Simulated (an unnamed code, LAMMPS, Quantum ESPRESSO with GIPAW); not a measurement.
# Melt-quench, DFT and GIPAW on a model aluminate glass, part 3 of 3

LAMMPS, the unnamed code and Quantum ESPRESSO with GIPAW; PBE.

So far. Step 3 (Field gradients): The largest coupling is 91.6 MHz, on Ba9 (Ba[7]).

## (5) GIPAW: job nmr

Level of this step: DFT, PBE, plane-wave PAW (pslibrary 1.0.0 recipes), scalar-relativistic, GIPAW shieldings (Quantum ESPRESSO with GIPAW).

Linear response to a magnetic field of long wavelength gives the induced current, and from it the shielding tensor of every atom at once.

The input, nmr.in:

```
&inputgipaw
  job = 'nmr'
  prefix = 'x'
  tmp_dir = './tmp/'
  restart_mode = 'from_scratch'
  verbosity = 'low'
  q_gipaw = 0.01
  spline_ps = .true.
  conv_threshold = 1.0d-12
  use_nmr_macroscopic_shape = .false.
  pawproj(1) = .true.
  pawproj(2) = .true.
  pawproj(3) = .true.
/
```

Started as:

```
mpirun -np 4 gipaw.x -in nmr.in > nmr.out
```

The program printed:

```text
[banner, memory and clock lines left out]
[a note of our patched build left out]

     Parallelizing q-star over 1 images

     IMPORTANT: XC functional enforced from input :
     Exchange-correlation= PBE
                           (   1   4   3   4   0   0   0)
     Any further DFT definition will be discarded
     Please, verify this is what you really want

     In Ba.pbe-spn-kjpaw_psl.1.0.0-gipaw.UPF the largest augmentation function (projectors 4 and 5, L = 2) is 15.9 times
     as large as its charge; the limit is 4.5
     Functions over the limit replaced by smooth ones with the moment of the charge, as in the saved run: 4

     Check: negative core charge=   -0.000002
[...]
projs nearly linearly dependent: l=0  n1,n2= 1, 2  s=  0.99046270
[...]
alpha_pv=     51.2664 eV

     spline_ps is .false., expect some extrapolation errors

     q-space interpolation up to    60.00 Rydberg

     GIPAW job: nmr
     NMR macroscopic correction: no
[...]
Computing the magnetic susceptibility     isolve=0    ethr=  0.1000E-11
     Starting from scratch
     k-point #    1 of     4      pool #  1
[...]
End of magnetic susceptibility calculation

     f-sum rule (1st term):
          -163.6054          0.0036         -0.0041
             0.0034       -163.6054          0.0019
            -0.0040          0.0019       -163.6007

     f-sum rule (2nd term):
            -1.4588         -0.0058          0.0001
            -0.0054         -1.4565          0.0019
             0.0000          0.0021         -1.4517

     f-sum rule (should be  -165.0900):
          -165.0642         -0.0021         -0.0040
            -0.0020       -165.0619          0.0038
            -0.0040          0.0040       -165.0524

[... susceptibilities left out ...]
     Contributions to the NMR chemical shifts: -------------------------------

     Macroscopic shape contribution in ppm:                    0.00
             0.0000          0.0000          0.0000
             0.0000          0.0000          0.0000
             0.0000          0.0000          0.0000

     Core contribution in ppm:

     Atom  1  Al  pos: (  0.858859  0.900600  0.486537)  core sigma:         766.76
     Atom  2  Al  pos: (  0.270760  0.405730  0.805787)  core sigma:         766.76
     Atom  3  Al  pos: (  0.072932  1.005468  0.209721)  core sigma:         766.76
     Atom  4  Al  pos: (  0.513450  0.746039  0.691587)  core sigma:         766.76
     Atom  5  Al  pos: (  0.398331  0.270239  0.212327)  core sigma:         766.76
     Atom  6  Al  pos: (  0.412262  0.046914  0.914864)  core sigma:         766.76
     Atom  7  Al  pos: (  0.787547  0.209596  0.154102)  core sigma:         766.76
     Atom  8  Al  pos: (  0.257451  0.041483  0.547375)  core sigma:         766.76
     Atom  9  Ba  pos: (  0.713022  0.317498  0.630582)  core sigma:        6129.78
     Atom 10  Ba  pos: (  0.967650  0.685037  0.875160)  core sigma:        6129.78
     Atom 11  Ba  pos: (  0.142795  0.551654  0.393134)  core sigma:        6129.78
     Atom 12  Ba  pos: (  0.614773  0.672825  0.218648)  core sigma:        6129.78
     Atom 13  O   pos: (  0.025752  0.965965  0.679420)  core sigma:         271.07
     Atom 14  O   pos: ( -0.039698  0.836584  0.331521)  core sigma:         271.07
     Atom 15  O   pos: (  0.277515  0.383310  0.049555)  core sigma:         271.07
     Atom 16  O   pos: (  0.484196  0.409951  0.369060)  core sigma:         271.07
     Atom 17  O   pos: (  0.532875  0.875778  0.886134)  core sigma:         271.07
[...]
Atom 28  O   pos: (  0.836085  0.436912  0.150103)  core sigma:         271.07

     Bare contribution in ppm:

     Atom  1  Al  pos: (  0.858859  0.900600  0.486537)  bare sigma:         -19.27
[...]
Atom  2  Al  pos: (  0.270760  0.405730  0.805787)  bare sigma:         -18.77
[...]
Atom  4  Al  pos: (  0.513450  0.746039  0.691587)  Total sigma:         478.63
[...]
Al      4    anisotropy:     14.82    eta:    0.9398
[...]
Atom  5  Al  pos: (  0.398331  0.270239  0.212327)  Total sigma:         467.76
[...]
Al      5    anisotropy:     53.05    eta:    0.4868
[...]
Atom  6  Al  pos: (  0.412262  0.046914  0.914864)  Total sigma:         474.64
[...]
Al      6    anisotropy:     37.41    eta:    0.6536
[...]
Atom  7  Al  pos: (  0.787547  0.209596  0.154102)  Total sigma:         480.60
[...]
Al      7    anisotropy:    -44.02    eta:    0.9002
[...]
Atom  8  Al  pos: (  0.257451  0.041483  0.547375)  Total sigma:         479.90
[...]
Al      8    anisotropy:     34.93    eta:    0.5419
[...]
Atom  9  Ba  pos: (  0.713022  0.317498  0.630582)  Total sigma:        5142.55
[...]
Ba      9    anisotropy:   -317.25    eta:    0.4348
[...]
Atom 10  Ba  pos: (  0.967650  0.685037  0.875160)  Total sigma:        4961.01
[...]
Ba     10    anisotropy:   -315.46    eta:    0.2087
[...]
Atom 11  Ba  pos: (  0.142795  0.551654  0.393134)  Total sigma:        4847.33
[...]
Ba     11    anisotropy:   -487.24    eta:    0.2038
[...]
Atom 12  Ba  pos: (  0.614773  0.672825  0.218648)  Total sigma:        4909.71
[...]
Ba     12    anisotropy:    487.32    eta:    0.0821
[...]
Atom 13  O   pos: (  0.025752  0.965965  0.679420)  Total sigma:         145.67
[...]
O      13    anisotropy:     62.08    eta:    0.2888
[...]
Atom 14  O   pos: ( -0.039698  0.836584  0.331521)  Total sigma:         101.35
[...]
O      14    anisotropy:     74.36    eta:    0.3070
[...]
Atom 15  O   pos: (  0.277515  0.383310  0.049555)  Total sigma:         157.15
[...]
O      15    anisotropy:    -20.01    eta:    0.9372
[...]
Atom 16  O   pos: (  0.484196  0.409951  0.369060)  Total sigma:         -25.48
[...]
O      16    anisotropy:   -160.72    eta:    0.9232
[...]
Atom 17  O   pos: (  0.532875  0.875778  0.886134)  Total sigma:         149.38
[...]
O      17    anisotropy:     66.25    eta:    0.6863
[...]
Atom 18  O   pos: (  0.358728  0.842596  0.549269)  Total sigma:         179.94
[...]
O      18    anisotropy:    -22.14    eta:    0.9095
[...]
Atom 19  O   pos: (  0.722216  0.733456  0.580555)  Total sigma:         155.51
[...]
O      19    anisotropy:     49.84    eta:    0.4774
[...]
Atom 20  O   pos: (  0.460720  0.529584  0.753024)  Total sigma:         146.77
[...]
O      20    anisotropy:     69.12    eta:    0.1112
[...]
Atom 21  O   pos: (  0.788164  0.111074  0.370242)  Total sigma:         114.80
[...]
O      21    anisotropy:    117.78    eta:    0.4415
[...]
Atom 22  O   pos: (  0.558655  0.147366  0.083819)  Total sigma:         191.58
[...]
O      22    anisotropy:    -33.62    eta:    0.7576
[...]
Atom 23  O   pos: (  0.932324  0.097661  0.012510)  Total sigma:         185.96
[...]
O      23    anisotropy:     36.16    eta:    0.6998
[...]
Atom 24  O   pos: (  0.073439  0.471326  0.701622)  Total sigma:         -68.87
[...]
O      24    anisotropy:    218.27    eta:    0.5075
[...]
Atom 25  O   pos: (  0.238821  0.898193  0.082355)  Total sigma:         152.55
[...]
O      25    anisotropy:     70.65    eta:    0.5743
[...]
Atom 26  O   pos: (  0.229624  0.143462  0.330057)  Total sigma:         187.65
[...]
O      26    anisotropy:     33.10    eta:    0.9186
[...]
Atom 27  O   pos: (  0.346099  0.181578  0.727920)  Total sigma:         192.62
[...]
O      27    anisotropy:    -18.53    eta:    0.6758
[...]
Atom 28  O   pos: (  0.836085  0.436912  0.150103)  Total sigma:         -22.07
[...]
O      28    anisotropy:   -114.15    eta:    0.8385
[...]
```

This build of gipaw.x prints that it isn't audited and that its numbers are no references by themselves.

The f-sum rule, a check on cutoff and mesh, is missed by at most 0.038 electrons on its diagonal, or 0.001 an atom.

## (6) NMR parameters atom by atom

A spectrum shows classes of sites and no single atoms, so each atom is labelled by its neighbours.

Reference lines, from the same functional and files: 27Al: δ = (560.1 − σ) / 0.902, zero at aqueous Al3+, fitted to 7 measured sites in Al2O3, Al2PO4(OH)3, Al2SiO5, AlOOH, AlPO4 and Na2Al2B2O7, with a scatter of 4.0 ppm (standard error over the points kept). Those crystals were relaxed in atoms and cell by the unnamed code on the PAW set used for this model (soft_1). The σ that goes into the line is σ_iso plus the shape term of a spherical sample, 8.5 ppm here. Of the shifts, all of 27Al (fitted from 12.6 to 70.3 ppm) lie beyond the fitted range, where the error can exceed the scatter.

The shieldings hold no macroscopic shape term. Neighbours count within bond cut-offs, each next neighbour once, also across a shared edge; Qn counts bridges to any network cation, and angles are those at anions between two network cations; modifiers count anions within a fixed reach (Li 2.6, Na and Ca 3.0, Sr 3.2, Ba 3.4, K 3.45 Å to O), and bonds to H stay out of an anion's mean; (×n) marks like atoms. Qn is a tetrahedron with n bridging anions; a number in brackets is a coordination number. C_Q is for 27Al, 17O and 137Ba.

| atom | surroundings | further | mean bond (Å) | bridge angle (°) | σ_iso (ppm) | span (ppm) | δ_iso (ppm) | C_Q (MHz) | η_Q |
| --- | --- | --- | --- | --- | --- | --- | --- | --- | --- |
| Al1 | Al[4] | next 4 Al | 1.772 | 122 | 469.9 | 28.5 | 90.5 | 5.03 | 0.86 |
| Al2 | Al[4] | next 4 Al (an anion bridges three) | 1.799 | 131 | 479.2 | 48.0 | 80.1 | 8.26 | 0.53 |
| Al3 | Al[4] | next 5 Al (an anion bridges three) | 1.793 | 117 | 474.0 | 67.8 | 86.0 | -8.91 | 0.60 |
| Al4 | Al[4] | next 4 Al | 1.771 | 131 | 478.6 | 19.5 | 80.8 | -3.40 | 0.20 |
| Al5 | Al[4] | next 5 Al (an anion bridges three) | 1.783 | 125 | 467.8 | 61.7 | 92.9 | -9.05 | 0.22 |
| Al6 | Al[4] | next 6 Al (an anion bridges three) | 1.785 | 128 | 474.6 | 45.6 | 85.2 | -5.91 | 0.63 |
| Al7 | Al[4] | next 4 Al (an anion bridges three) | 1.800 | 121 | 480.6 | 57.2 | 78.6 | 9.53 | 0.52 |
| Al8 | Al[4] | next 6 Al (an anion bridges three) | 1.798 | 121 | 479.9 | 41.2 | 79.4 | -7.74 | 0.34 |
| Ba9 | Ba[7] | - | 2.929 | - | 5143 | 363 | - | 91.6 | 0.85 |
| Ba10 | Ba[7] | - | 2.883 | - | 4961 | 337 | - | 75.7 | 0.82 |
| Ba11 | Ba[7] | - | 2.862 | - | 4847 | 520 | - | 55.9 | 0.93 |
| Ba12 | Ba[5] | - | 2.700 | - | 4910 | 501 | - | -77.3 | 0.24 |
| O13 | bridging Al-O-Al | near 1 Ba | 1.742 | 116 | 145.7 | 68.1 | - | -1.68 | 0.90 |
| O14 | bridging Al-O-Al | near 3 Ba | 1.798 | 110 | 101.3 | 82.0 | - | 2.16 | 0.89 |
| O15 | bridging Al-O-Al | near 2 Ba | 1.769 | 125 | 157.2 | 26.3 | - | 2.65 | 0.42 |
| O16 | non-bridging Al-O | near 3 Ba | 1.721 | - | -25.5 | 210.2 | - | 1.26 | 0.69 |
| O17 | bridging Al-O-Al | near 1 Ba | 1.762 | 127 | 149.4 | 81.4 | - | -2.29 | 0.48 |
| O18 | bridging Al-O-Al | near 1 Ba | 1.754 | 127 | 179.9 | 28.9 | - | -1.86 | 0.96 |
| O19 | bridging Al-O-Al | near 3 Ba | 1.792 | 131 | 155.5 | 57.8 | - | -1.91 | 0.54 |
| O20 | bridging Al-O-Al | near 1 Ba | 1.760 | 138 | 146.8 | 71.7 | - | -2.42 | 0.75 |
| O21 | bridging Al-O-Al | near 1 Ba | 1.783 | 129 | 114.8 | 135.1 | - | -2.67 | 0.27 |
| O22 | O on 3 (AlAlAl) | - | 1.835 | - | 191.6 | 42.1 | - | 3.15 | 0.48 |
| O23 | bridging Al-O-Al | near 1 Ba | 1.746 | 113 | 186.0 | 44.6 | - | 2.66 | 0.65 |
| O24 | non-bridging Al-O | near 3 Ba | 1.765 | - | -68.9 | 255.2 | - | -2.07 | 0.57 |
| O25 | bridging Al-O-Al | near 1 Ba | 1.776 | 129 | 152.6 | 84.2 | - | 2.30 | 0.98 |
| O26 | O on 3 (AlAlAl) | near 1 Ba | 1.840 | - | 187.7 | 43.2 | - | 2.99 | 0.46 |
| O27 | O on 3 (AlAlAl) | near 1 Ba | 1.856 | - | 192.6 | 22.7 | - | 3.32 | 0.46 |
| O28 | non-bridging Al-O | near 3 Ba | 1.764 | - | -22.1 | 146.1 | - | 1.94 | 0.53 |

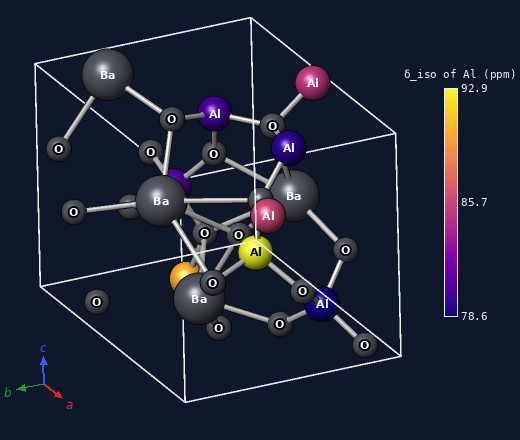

The Al atoms coloured by δ_iso. Bonds to atoms that aren't drawn are left out. Some periodic images of atoms are drawn too.

Gathered by surroundings (P_Q = |C_Q| (1 + η²/3)^½):

| nucleus | surroundings | atoms | scale | mean (ppm) | range (ppm) | mean P_Q (MHz) |
| --- | --- | --- | --- | --- | --- | --- |
| 27Al | Al[4] | 8 | δ_iso | 84.2 | 78.6 to 92.9 | 7.54 |
| 17O | non-bridging Al-O | 3 | σ_iso | -38.8 | -68.9 to -22.1 | 1.86 |
| 17O | bridging Al-O-Al | 10 | σ_iso | 148.9 | 101.3 to 186.0 | 2.44 |
| 17O | O on 3 (AlAlAl) | 3 | σ_iso | 190.6 | 187.7 to 192.6 | 3.27 |
| 137Ba | Ba[5] | 1 | σ_iso | 4910 | - | 78.05 |
| 137Ba | Ba[7] | 3 | σ_iso | 4984 | 4847 to 5143 | 83.15 |

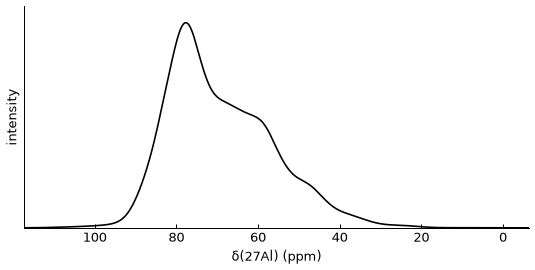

Simulated spectrum: 27Al fast MAS, 14.1 T (156.6 MHz), central transition to second order, lines broadened by 6 ppm; rigid lattice, with dipolar and J couplings and satellite transitions left out. Well-separated maxima, weaker and overlapping ones left out (ppm: height): 77.7: 1.00.

## (7) Results

| Quantity | Value |
| --- | --- |
| non-bridging anions per network cation | 0.38 |
| 27Al, Al with 4 neighbours | 8 atoms, mean δ_iso 84.2 ppm, mean P_Q 7.54 MHz |
| 17O, non-bridging Al-O | 3 atoms, mean σ_iso -38.8 ppm, mean P_Q 1.86 MHz |
| 17O, bridging Al-O-Al | 10 atoms, mean σ_iso 148.9 ppm, mean P_Q 2.44 MHz |
| 17O, O on 3 (AlAlAl) | 3 atoms, mean σ_iso 190.6 ppm, mean P_Q 3.27 MHz |
| 137Ba, Ba with 5 neighbours | 1 atom, mean σ_iso 4910 ppm, mean P_Q 78.05 MHz |
| 137Ba, Ba with 7 neighbours | 3 atoms, mean σ_iso 4984 ppm, mean P_Q 83.15 MHz |

The 28 atoms fall into 6 classes of surroundings; 27Al covers δ_iso 78.6 to 92.9 ppm over Al[4]. Non-bridging oxygens have smaller couplings than bridging ones (mean P_Q 1.9 against 2.4 MHz), as their bonds to the modifiers are more ionic. The cell grew by 7.8 % in volume. A cell this small, quenched at 50 K/ps, samples local units but gives no reliable shares of them. Strain and the lack of motion tend to raise the couplings of tetrahedral and modifier sites above measured ones. Non-bridging oxygen on aluminium is rare in real glasses unless modifiers are in large excess, and a fast quench makes more of it. In tests on four oxide crystals this set-up gave field gradients 4 to 9 % above those of a second PAW code at oxygen, and 6 % below at Al in corundum. Spin-orbit coupling is missing, which matters for the heavy atoms and their light neighbours. Semilocal functionals place the empty d states of Ba too low, which deshields neighbouring O and F too much. The k mesh (2×2×2, shifted) is coarse and was not converged for this cell.

[Banner, clock, file and message-heading lines were taken out of the pw.x and gipaw.x logs.]

[Logs are printed without paths, hosts, clocks, repeated set-up lines and the standing remarks that a program may print on its own settings, such as how far it seeks lower states.]

[Hosts, paths, dates, database ids (printed as entryN), source tags and the programs' standing remarks are cut or masked in the printed files.]

[Where a shifted k mesh is named, it is that of the shielding runs; field gradients and relaxations by the unnamed code can have run on the unshifted mesh.]

[This study's Quantum ESPRESSO runs used a patched development version (8.0dev).]
